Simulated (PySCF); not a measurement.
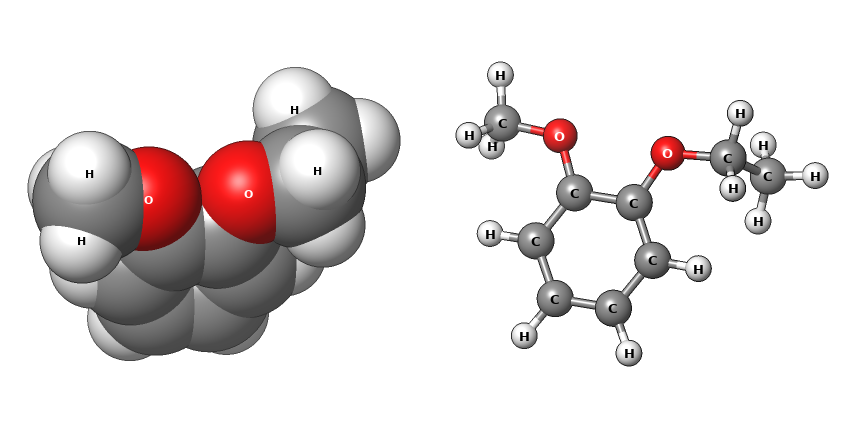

Both panels show the same species.

Identify the structure.

Formula C₉H₁₂O₂. SMILES: `CCOc1ccccc1OC`. Independent rings (smallest set): 1 of 6 members, 1 of them aromatic. Among its groups: ether. This geometry has C1 symmetry. Coordination: 3 C tetrahedral; 2 O bent; 6 C trigonal planar.

More results for the same structure follow; atom numbers are the same in all pictures, views and colours differ. Computed geometry: PBE0-D3(BJ)/def2-SVP optimisation. No frequency run is at hand to confirm it as a minimum.

### Shape

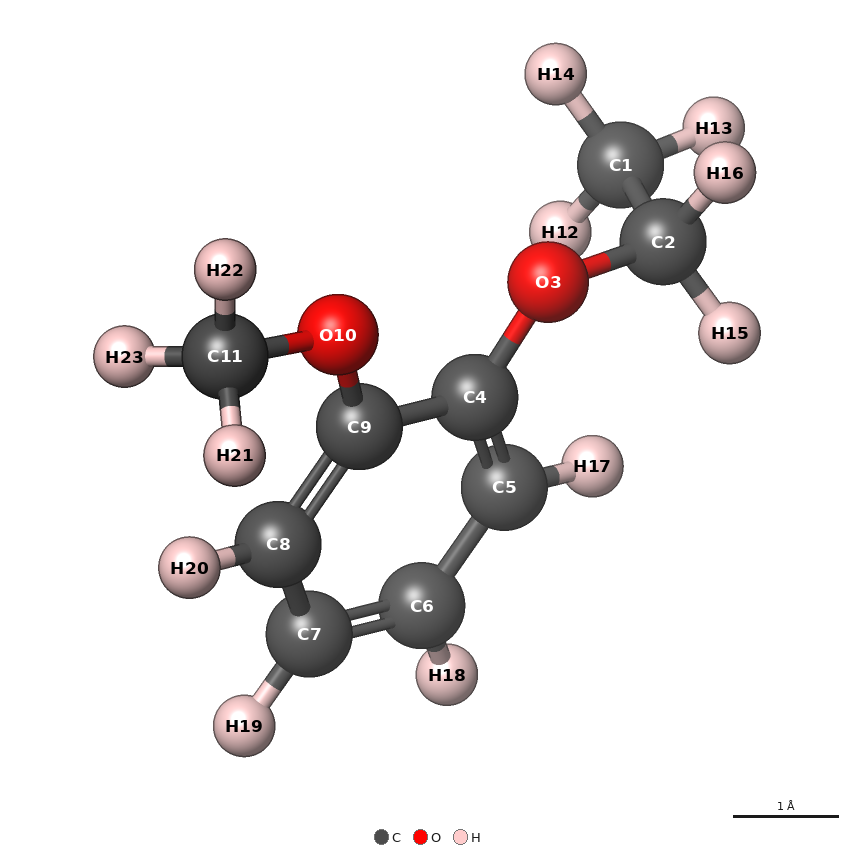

No frequency run is at hand to confirm it as a minimum.

Give the bond lengths. Leave out bonds to hydrogen.

```tsv
bond	length (Å)	order
C1–C2	1.516	single
C2–O3	1.408	single
O3–C4	1.347	single
C4–C5	1.393	aromatic
C4–C9	1.419	aromatic
C5–C6	1.400	aromatic
C6–C7	1.385	aromatic
C7–C8	1.400	aromatic
C8–C9	1.392	aromatic
C9–O10	1.347	single
O10–C11	1.397	single
```

### Electronic properties

No frequency run is at hand to confirm it as a minimum. Level of theory: PBE0/pcSseg-1 in cyclohexane (IEF-PCM) (PySCF 2.14.0).

> Give the dipole moment at this level.

0.26 D.

> Estimate the HOMO energy (Kohn–Sham orbital).

−5.92 eV.

> What is the HOMO–LUMO gap?

6.02 eV.

### NMR shielding

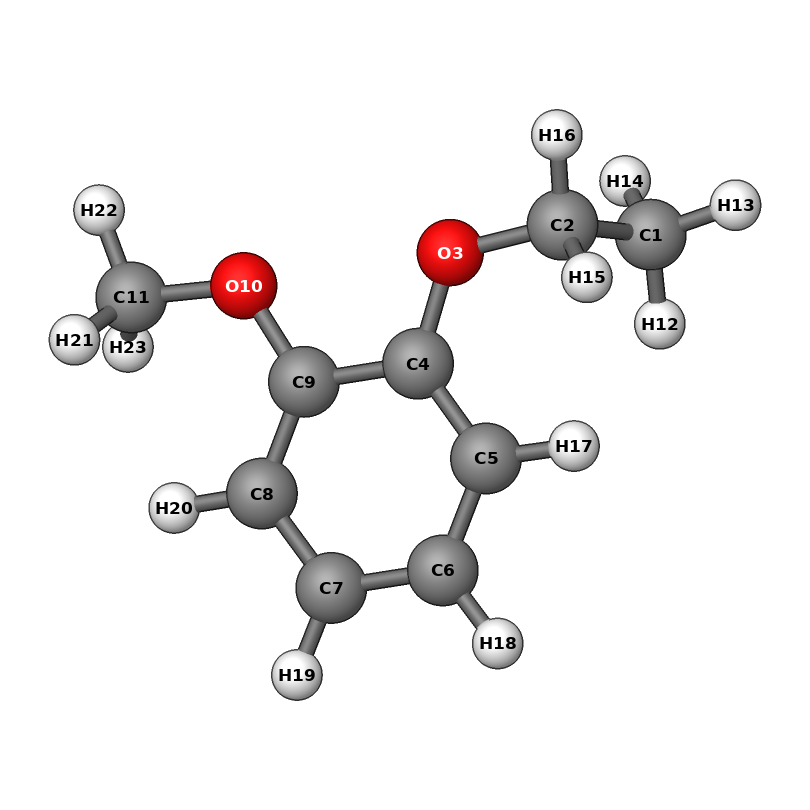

No frequency run is at hand to confirm it as a minimum. Properties computed with GIAO PBE0/pcSseg-1 NMR shielding, non-relativistic, IEF-PCM dichloromethane (PySCF 2.14.0). Principal shieldings σ11 ≤ σ22 ≤ σ33, span Ω = σ33 − σ11, skew κ = 3(σiso − σ22)/Ω.

Give the shielding tensors of the O atoms.

| atom | σ11 | σ22 | σ33 | σiso | Ω | κ |
| --- | --- | --- | --- | --- | --- | --- |
| O3 | 142.3 | 206.2 | 312.0 | 220.1 | 169.7 | 0.25 |
| O10 | 148.6 | 262.5 | 326.4 | 245.8 | 177.9 | −0.28 |

Shieldings and span in ppm.

### Quadrupole coupling

No frequency run is at hand to confirm it as a minimum. Electric field gradients from the ground-state density, PBE0/pcSseg-1 in cyclohexane (IEF-PCM) (PySCF 2.14.0), non-relativistic apart from any core potentials.

Give the largest field-gradient component, the quadrupole coupling constant and the asymmetry for 17O at O3 (Q = −25.6 mb), 17O at O10 (Q = −25.6 mb), 2H at H12 (Q = 2.86 mb), 2H at H13 (Q = 2.86 mb).

```csv
atom,V_zz (a.u.),e²qQ/h (MHz),η
O3,1.936,−11.65,0.60
O10,1.943,−11.69,0.63
H12,0.291,0.195,0.03
H13,0.291,0.196,0.03
```

Wall-clock times with 23 atoms in the input: PBE0/pcSseg-1 NMR shielding (2 runs), 1.8 to 1.9 min each; PBE0-D3(BJ)/def2-SVP geometry optimisation, 5.8 min. They ran on one thread of Arm Neoverse N1. The times give a sense of scale, and aren't a controlled comparison. The hosts were shared with other jobs.
